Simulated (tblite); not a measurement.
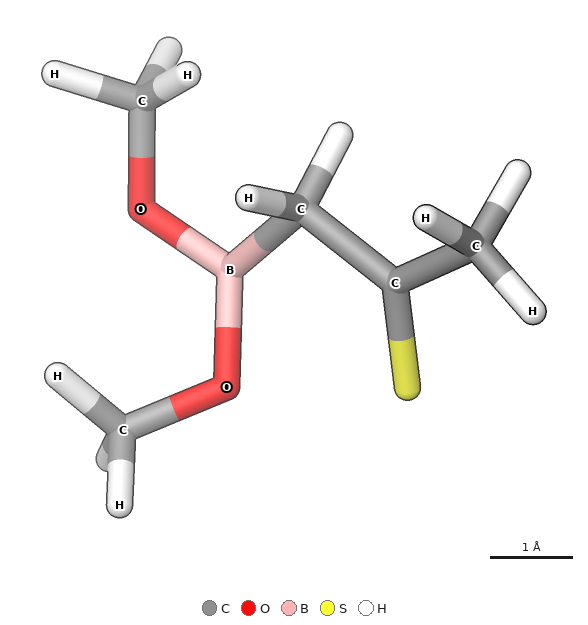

The structure as given in the input (stick view, seen at a tilt).

**Geometry relaxation of C₅H₁₁BO₂S (part 1 of 4)**

The run: geometry relaxation of C₅H₁₁BO₂S, SMILES COB(CC(C)=S)OC. Method and program: GFN2-xTB geometry optimisation, gas phase (tblite 0.8.0).

It belongs to a series of runs on one base structure; here: constitutional isomer.

Input
```
{"job": {"kind": "relax", "xc": "GFN2-xTB", "basis": "xTB"}, "charge": 0, "multiplicity": 1}
C     -1.546400     2.124700    -0.444800
O     -1.893300     0.814100    -0.640600
B     -0.724500    -0.099700    -0.585300
C      0.689500     0.473200    -0.117500
C      1.736000    -0.600400    -0.332600
C      3.169800    -0.336000     0.021800
S      1.357400    -1.870800    -0.916700
O     -0.903300    -1.527100    -0.407200
C     -2.128300    -1.864000     0.152300
H     -2.301200     2.595600     0.271700
H     -0.584900     2.328800     0.000000
H     -1.633100     2.726200    -1.392100
H      1.026400     1.316300    -0.713300
H      0.610000     0.664800     0.964900
H      3.156900     0.059900     1.075400
H      3.782300    -1.242000    -0.094400
H      3.526000     0.498200    -0.627900
H     -2.852800    -2.150500    -0.642300
H     -1.971500    -2.794000     0.747100
H     -2.520100    -1.106700     0.859100
```

The first line tells a small driver script what to run in tblite; the rest is the geometry in Å.

Hardware: 1 CPU thread, shared host.

Run as:
```bash
OMP_NUM_THREADS=1 python <driver script> task.json out
```

Output
```
step      E/eV     max force
  0    -785.91084   12.469
  1    -786.88579    6.613
  2    -787.42221    3.715
  3    -787.71088    2.546
  4    -787.80488    1.076
  5    -787.90703    0.583
  6    -787.95437    0.598
  7    -787.99290    0.536
  8    -788.03924    0.458
  9    -788.08050    0.487
 10    -788.11868    0.513
 11    -788.15294    0.479
 12    -788.18321    0.464
 13    -788.20829    0.351
 14    -788.22701    0.333
 15    -788.24045    0.360
 16    -788.25215    0.307
 17    -788.26356    0.243
 18    -788.27342    0.244
 19    -788.28140    0.204
 20    -788.28955    0.175
 21    -788.30047    0.237
 22    -788.31425    0.267
 23    -788.32860    0.276
 24    -788.34283    0.288
 25    -788.35887    0.279
 26    -788.37567    0.382
 27    -788.38905    0.290
 28    -788.39702    0.156
 29    -788.40168    0.141
 30    -788.40555    0.158
 31    -788.40867    0.144
 32    -788.41047    0.100
 33    -788.41111    0.119
 34    -788.41228    0.072
 35    -788.41319    0.050
 36    -788.41441    0.055
 37    -788.41490    0.049
 38    -788.41551    0.054
 39    -788.41622    0.058
 40    -788.41733    0.069
 41    -788.41859    0.075
 42    -788.42003    0.101
 43    -788.42183    0.142
 44    -788.42444    0.182
 45    -788.42797    0.196
 46    -788.43197    0.161
 47    -788.43576    0.205
 48    -788.43932    0.202
 49    -788.44323    0.177
 50    -788.44771    0.210
 51    -788.45206    0.187
 52    -788.45604    0.218
 53    -788.46034    0.236
 54    -788.46547    0.209
 55    -788.46753    0.300
 56    -788.47624    0.203
 57    -788.48237    0.200
 58    -788.49126    0.212
 59    -788.49779    0.265
 60    -788.50566    0.265
 61    -788.51376    0.185
 62    -788.51928    0.201
 63    -788.52662    0.279
 64    -788.53169    0.403
 65    -788.54534    0.237
 66    -788.55618    0.160
 67    -788.56253    0.246
 68    -788.56790    0.206
 69    -788.57245    0.191
 70    -788.57826    0.170
 71    -788.58093    0.192
 72    -788.58294    0.163
 73    -788.58747    0.133
 74    -788.58864    0.156
 75    -788.59200    0.130
 76    -788.59496    0.130
 77    -788.59921    0.145
 78    -788.60284    0.160
 79    -788.60604    0.166
 80    -788.60792    0.130
 81    -788.61013    0.110
 82    -788.61200    0.093
 83    -788.61346    0.098
 84    -788.61520    0.082
 85    -788.61680    0.077
 86    -788.61843    0.098
 87    -788.61965    0.085
 88    -788.62069    0.080
 89    -788.62139    0.052
 90    -788.62206    0.050
 91    -788.62249    0.038
 92    -788.62289    0.041
 93    -788.62333    0.048
 94    -788.62386    0.056
 95    -788.62453    0.056
 96    -788.62524    0.058
 97    -788.62584    0.049
 98    -788.62630    0.047
 99    -788.62674    0.055
100    -788.62721    0.064
101    -788.62764    0.050
102    -788.62792    0.037
103    -788.62812    0.026
104    -788.62831    0.027
105    -788.62848    0.026
106    -788.62859    0.017
107    -788.62864    0.016
108    -788.62868    0.016
109    -788.62873    0.015
110    -788.62877    0.014
111    -788.62881    0.014
112    -788.62885    0.017
113    -788.62892    0.020
114    -788.62900    0.023
115    -788.62907    0.023
116    -788.62914    0.021
117    -788.62923    0.025
118    -788.62936    0.032
119    -788.62954    0.035
120    -788.62979    0.039
121    -788.63011    0.048
122    -788.63055    0.054
123    -788.63119    0.068
124    -788.63203    0.072
125    -788.63289    0.084
126    -788.63358    0.083
127    -788.63406    0.068
128    -788.63422    0.102
129    -788.63511    0.055
130    -788.63566    0.061
131    -788.63661    0.046
132    -788.63712    0.072
133    -788.63783    0.089
134    -788.63913    0.047
135    -788.63961    0.063
136    -788.63993    0.064
137    -788.64027    0.036
138    -788.64047    0.044
139    -788.64062    0.029
140    -788.64078    0.021
141    -788.64090    0.024
142    -788.64102    0.021
143    -788.64113    0.018
144    -788.64124    0.020
145    -788.64135    0.019
146    -788.64144    0.018
147    -788.64151    0.015
148    -788.64158    0.014
149    -788.64164    0.015
150    -788.64168    0.017
151    -788.64171    0.021
152    -788.64175    0.020
153    -788.64179    0.020
154    -788.64183    0.015
155    -788.64189    0.015
156    -788.64195    0.015
157    -788.64202    0.019
158    -788.64211    0.023
159    -788.64220    0.021
160    -788.64229    0.018
161    -788.64235    0.017
162    -788.64240    0.013
163    -788.64244    0.014
164    -788.64249    0.016
165    -788.64254    0.017
166    -788.64262    0.017
167    -788.64271    0.020
168    -788.64282    0.022
169    -788.64293    0.020
170    -788.64303    0.017
171    -788.64310    0.016
172    -788.64314    0.015
173    -788.64317    0.012
174    -788.64320    0.010
175    -788.64324    0.012
176    -788.64329    0.014
177    -788.64337    0.020
178    -788.64349    0.030
179    -788.64370    0.043
180    -788.64410    0.057
181    -788.64471    0.087
182    -788.64544    0.114
183    -788.64689    0.158
184    -788.64777    0.183
185    -788.64929    0.090
186    -788.65024    0.093
187    -788.65091    0.100
188    -788.65151    0.079
189    -788.65200    0.092
190    -788.65284    0.068
191    -788.65354    0.097
192    -788.65436    0.085
193    -788.65541    0.080
194    -788.65664    0.098
195    -788.65741    0.135
196    -788.65539    0.255
197    -788.65975    0.117
198    -788.66039    0.135
199    -788.66164    0.084
200    -788.66294    0.123
201    -788.66482    0.081
202    -788.66534    0.291
203    -788.66777    0.098
204    -788.66916    0.097
205    -788.67142    0.240
206    -788.67338    0.257
207    -788.67640    0.106
208    -788.67465    0.241
209    -788.67723    0.141
210    -788.67813    0.121
211    -788.68008    0.098
212    -788.68084    0.090
213    -788.68208    0.103
214    -788.68390    0.104
215    -788.68486    0.097
216    -788.68618    0.113
217    -788.68738    0.093
218    -788.68884    0.059
219    -788.68935    0.048
220    -788.68981    0.065
221    -788.69031    0.056
222    -788.69077    0.058
223    -788.69130    0.058
224    -788.69215    0.060
225    -788.69263    0.060
226    -788.69304    0.047
227    -788.69337    0.051
228    -788.69365    0.038
229    -788.69389    0.040
230    -788.69418    0.033
231    -788.69450    0.047
232    -788.69495    0.078
233    -788.69570    0.087
234    -788.69708    0.093
235    -788.69879    0.097
236    -788.70060    0.076
237    -788.70216    0.088
238    -788.70338    0.080
239    -788.70380    0.171
240    -788.70521    0.058
241    -788.70595    0.050
242    -788.70682    0.063
243    -788.70737    0.067
244    -788.70820    0.077
245    -788.70868    0.047
246    -788.70893    0.035
247    -788.70906    0.023
248    -788.70915    0.026
249    -788.70920    0.020
250    -788.70924    0.020
251    -788.70928    0.021
252    -788.70933    0.020
253    -788.70936    0.013
254    -788.70940    0.012
255    -788.70944    0.012
256    -788.70947    0.013
257    -788.70950    0.013
258    -788.70955    0.017
259    -788.70961    0.021
260    -788.70971    0.027
261    -788.70981    0.030
262    -788.70992    0.027
263    -788.71002    0.023
264    -788.71012    0.023
265    -788.71019    0.021
266    -788.71024    0.018
267    -788.71028    0.018
268    -788.71031    0.022
269    -788.71035    0.021
270    -788.71040    0.015
271    -788.71045    0.016
272    -788.71048    0.016
273    -788.71053    0.017
274    -788.71058    0.020
275    -788.71063    0.016
276    -788.71067    0.014
277    -788.71070    0.012
278    -788.71073    0.009
```

Trajectory as extended XYZ (Å, eV, eV/Å), 41 of the 279 frames kept, from step=0 to step=278
```
20
Properties=species:S:1:pos:R:3:forces:R:3 step=0 energy=-785.91084
C    -1.5464    2.1247   -0.4448   -1.7550   2.5440   0.2010
O    -1.8933    0.8141   -0.6406    2.7980  -2.5550   0.0460
B    -0.7245   -0.0997   -0.5853   -2.3540  -0.7430   1.0080
C     0.6895    0.4732   -0.1175    0.5430  -0.4290  -0.5090
C     1.7360   -0.6004   -0.3326    2.9060   8.8640   4.1960
C     3.1698   -0.3360    0.0218   -0.1050   1.5380   0.9080
S     1.3574   -1.8708   -0.9167   -1.3930 -11.1240  -5.4590
O    -0.9033   -1.5271   -0.4072   -1.0970   3.5750   0.0300
C    -2.1283   -1.8640    0.1523   -1.1310  -1.5160   0.4550
H    -2.3012    2.5956    0.2717    0.5450  -0.5470  -0.7200
H    -0.5849    2.3288    0.0000    0.2090  -0.1280  -0.0010
H    -1.6331    2.7262   -1.3921    0.1090  -0.5590   0.5290
H     1.0264    1.3163   -0.7133    0.0610   0.4740   0.3980
H     0.6100    0.6648    0.9649    0.1820   0.4260  -0.3810
H     3.1569    0.0599    1.0754    0.5090  -0.4440  -0.8240
H     3.7823   -1.2420   -0.0944   -0.3040   0.5900   0.1130
H     3.5260    0.4982   -0.6279    0.0540  -0.6700   0.4590
H    -2.8528   -2.1505   -0.6423    0.1400   0.5270   0.4690
H    -1.9715   -2.7940    0.7471    0.0780   0.3950  -0.2610
H    -2.5201   -1.1067    0.8591    0.0040  -0.2180  -0.6580
20
Properties=species:S:1:pos:R:3:forces:R:3 step=7 energy=-787.99290
C    -1.5833    2.1844   -0.4369   -0.0790   0.1190   0.0150
O    -1.7931    0.8114   -0.6057   -0.0510  -0.1090   0.1850
B    -0.7647   -0.0614   -0.4638   -0.2040  -0.2180  -0.1640
C     0.7301    0.4116   -0.1694   -0.0600   0.0170  -0.0010
C     1.7670   -0.6393   -0.3595    0.0800  -0.2530  -0.2060
C     3.1502   -0.2886    0.0514    0.3430  -0.0530   0.0360
S     1.5102   -2.0955   -1.0583    0.1420   0.4940   0.1530
O    -1.0055   -1.3754   -0.3514    0.0930  -0.1430   0.1800
C    -2.2015   -1.8980    0.1658   -0.0410   0.0860  -0.0200
H    -2.3466    2.5550    0.2452   -0.1210   0.1410  -0.0260
H    -0.6012    2.3631   -0.0062   -0.0460   0.3190   0.0590
H    -1.6525    2.6905   -1.3983   -0.0910   0.0860  -0.0780
H     1.0305    1.3371   -0.6679    0.1870  -0.1730  -0.2650
H     0.6674    0.7048    0.8889    0.3710  -0.1840   0.1210
H     3.2287    0.0624    1.0806   -0.1720   0.0420  -0.0320
H     3.7651   -1.1698   -0.0676    0.2690  -0.1400   0.0560
H     3.5591    0.4876   -0.5972   -0.0890   0.0850   0.0170
H    -2.9106   -2.1262   -0.6315   -0.0120  -0.0560   0.0240
H    -1.9365   -2.8017    0.7281   -0.1460   0.1120  -0.1550
H    -2.6177   -1.1415    0.8314   -0.3720  -0.1720   0.1000
20
Properties=species:S:1:pos:R:3:forces:R:3 step=14 energy=-788.22701
C    -1.6376    2.2348   -0.4258    0.0230   0.1890   0.0200
O    -1.7681    0.8439   -0.4840   -0.0250   0.0230   0.0300
B    -0.7568   -0.0588   -0.3988   -0.0460  -0.0290   0.2660
C     0.8013    0.3509   -0.2033   -0.0200  -0.0410   0.0060
C     1.8628   -0.6780   -0.4116   -0.0290  -0.2690  -0.1940
C     3.2245   -0.2933    0.0609   -0.0130   0.0240  -0.0060
S     1.6500   -2.1070   -1.1506   -0.1080   0.0810  -0.0140
O    -1.0730   -1.3465   -0.2205    0.2550  -0.1700   0.0700
C    -2.3007   -1.9039    0.1782    0.0660  -0.0050  -0.0600
H    -2.4407    2.6244    0.1997   -0.1090   0.0090   0.0330
H    -0.6865    2.5444    0.0044    0.1260   0.0080   0.0690
H    -1.7231    2.6802   -1.4175   -0.0440  -0.0740  -0.1540
H     1.0973    1.2326   -0.7857   -0.1170  -0.0430   0.0520
H     0.8889    0.6313    0.8567   -0.0630   0.2030  -0.0930
H     3.1939    0.0761    1.0849    0.0460  -0.0240   0.0270
H     3.9028   -1.1416   -0.0116    0.0070   0.1300   0.0020
H     3.5812    0.5211   -0.5719    0.1470  -0.0300   0.0360
H    -2.9464   -2.1298   -0.6705    0.0620   0.0170  -0.1500
H    -2.0302   -2.8282    0.6905   -0.1940  -0.0750   0.0420
H    -2.8447   -1.2421    0.8541    0.0370   0.0780   0.0190
20
Properties=species:S:1:pos:R:3:forces:R:3 step=21 energy=-788.30047
C    -1.6438    2.2497   -0.4176   -0.0050  -0.0810   0.0310
O    -1.7548    0.8448   -0.3951   -0.0180  -0.0820   0.0490
B    -0.7571   -0.0828   -0.3054    0.1730   0.1250   0.1040
C     0.8047    0.3304   -0.1945    0.1570   0.1170   0.0280
C     1.8761   -0.6871   -0.4358    0.0340  -0.1610  -0.0270
C     3.2424   -0.2987    0.0504   -0.0560   0.0110   0.0160
S     1.6236   -2.0939   -1.2048    0.0900   0.1350   0.0220
O    -1.0370   -1.3811   -0.1147   -0.0120   0.0950   0.0390
C    -2.3059   -1.9149    0.1694   -0.0540   0.0230   0.0200
H    -2.4695    2.6559    0.1744    0.0220  -0.0620  -0.0030
H    -0.7021    2.6077    0.0101   -0.0270  -0.0900  -0.0590
H    -1.7439    2.6329   -1.4398    0.0760  -0.1630   0.0360
H     1.0493    1.1801   -0.8392   -0.0910   0.0640  -0.0770
H     0.9414    0.7007    0.8308    0.0010   0.0560  -0.0360
H     3.1779    0.0603    1.0772    0.0560  -0.0270   0.0350
H     3.9583   -1.1187   -0.0011   -0.2020  -0.0120  -0.0520
H     3.6329    0.5250   -0.5522   -0.0700  -0.0310  -0.0170
H    -2.8775   -2.0968   -0.7392   -0.0140   0.0830  -0.1390
H    -2.1612   -2.8621    0.6846    0.1090  -0.1180   0.0270
H    -2.8589   -1.2408    0.8202   -0.1690   0.1160   0.0030
20
Properties=species:S:1:pos:R:3:forces:R:3 step=28 energy=-788.39702
C    -1.6463    2.1824   -0.3935    0.0340  -0.0950  -0.0030
O    -1.7343    0.7913   -0.2064   -0.0930   0.0010   0.0430
B    -0.7099   -0.0999   -0.1095   -0.0530   0.0630  -0.0970
C     0.8278    0.3776   -0.1764   -0.0540  -0.0040  -0.0040
C     1.8788   -0.6518   -0.4387   -0.0410   0.0810   0.0180
C     3.2426   -0.3117    0.0586   -0.0250  -0.0130   0.0070
S     1.6385   -2.0105   -1.2890   -0.1100   0.0210  -0.0570
O    -0.9961   -1.3945    0.1031   -0.0680   0.1060   0.0110
C    -2.3219   -1.8799    0.1555    0.0430  -0.0150  -0.0350
H    -2.4912    2.6337    0.1363    0.0790  -0.0050  -0.1160
H    -0.7136    2.6038   -0.0079   -0.0330  -0.0610   0.0630
H    -1.7093    2.4152   -1.4620   -0.0750  -0.0080   0.0590
H     0.9122    1.1411   -0.9622    0.0500  -0.0850   0.0500
H     1.0491    0.8855    0.7701    0.1210   0.0310  -0.0940
H     3.1975    0.0156    1.0962    0.0960  -0.0120   0.0120
H     3.9082   -1.1641   -0.0420    0.0470   0.0260   0.0280
H     3.6310    0.5135   -0.5422    0.0580  -0.0030   0.0730
H    -2.7207   -1.9684   -0.8593    0.0140  -0.0270   0.0530
H    -2.2810   -2.8660    0.6232   -0.0580   0.0840  -0.0120
H    -2.9665   -1.2022    0.7234    0.0670  -0.0860   0.0000
20
Properties=species:S:1:pos:R:3:forces:R:3 step=35 energy=-788.41319
C    -1.6487    2.1605   -0.3884   -0.0240  -0.0060   0.0010
O    -1.7493    0.7800   -0.1599    0.0060   0.0140  -0.0050
B    -0.7106   -0.0933   -0.0720   -0.0050  -0.0100  -0.0010
C     0.8281    0.3903   -0.1727   -0.0110   0.0310  -0.0140
C     1.8742   -0.6405   -0.4380   -0.0050   0.0460   0.0180
C     3.2427   -0.3176    0.0645    0.0140  -0.0240   0.0070
S     1.6092   -1.9746   -1.3206   -0.0190   0.0040  -0.0290
O    -0.9931   -1.3871    0.1481   -0.0180  -0.0140  -0.0100
C    -2.3203   -1.8708    0.1492    0.0140  -0.0300  -0.0040
H    -2.4935    2.6372    0.1103   -0.0240   0.0290   0.0000
H    -0.7187    2.5804    0.0025   -0.0190  -0.0070  -0.0010
H    -1.7115    2.3604   -1.4618    0.0250   0.0220  -0.0060
H     0.8919    1.1183   -0.9908    0.0020  -0.0200  -0.0210
H     1.0974    0.9386    0.7354    0.0000   0.0320   0.0000
H     3.2215   -0.0012    1.1066   -0.0190  -0.0300   0.0110
H     3.9054   -1.1700   -0.0464    0.0310  -0.0390  -0.0040
H     3.6459    0.5110   -0.5218    0.0040   0.0010   0.0220
H    -2.6802   -1.9485   -0.8802   -0.0120  -0.0100   0.0430
H    -2.3136   -2.8595    0.6087    0.0390   0.0140  -0.0020
H    -2.9818   -1.2030    0.7050    0.0220  -0.0020  -0.0060
```

Run time: the GFN2-xTB geometry optimisation behind this (20 atoms in its input) needed 3.8 s (wall time) on one thread of Arm Neoverse N1, with a peak memory of 0.18 GiB. The machine was shared with other jobs.
